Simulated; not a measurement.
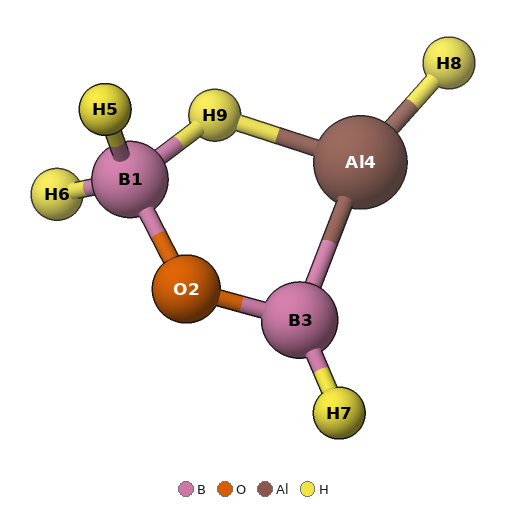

Computed geometry: PBE-D4/def2-SVP optimisation. No frequency run is at hand to confirm it as a minimum.

Estimate the angles O2–B1–H5, O2–B1–H6, O2–B1–H9, B1–O2–B3, O2–B3–Al4, O2–B3–H7, Al4–B3–H7, B3–Al4–H8, B3–Al4–H9, B1–H9–Al4.

```json
{"angle": "O2–B1–H5", "degrees": "113.9"}
{"angle": "O2–B1–H6", "degrees": "114.4"}
{"angle": "O2–B1–H9", "degrees": "108.0"}
{"angle": "B1–O2–B3", "degrees": "127.6"}
{"angle": "O2–B3–Al4", "degrees": "97.3"}
{"angle": "O2–B3–H7", "degrees": "123.4"}
{"angle": "Al4–B3–H7", "degrees": "139.3"}
{"angle": "B3–Al4–H8", "degrees": "160.2"}
{"angle": "B3–Al4–H9", "degrees": "88.8"}
{"angle": "B1–H9–Al4", "degrees": "117.2"}
```

Timing: the calculation behind this (9 atoms in its input) took 46 s (wall time) on 2 threads of Intel Xeon Platinum 8259CL. The host was shared, so the time is rough. The program was a development build.
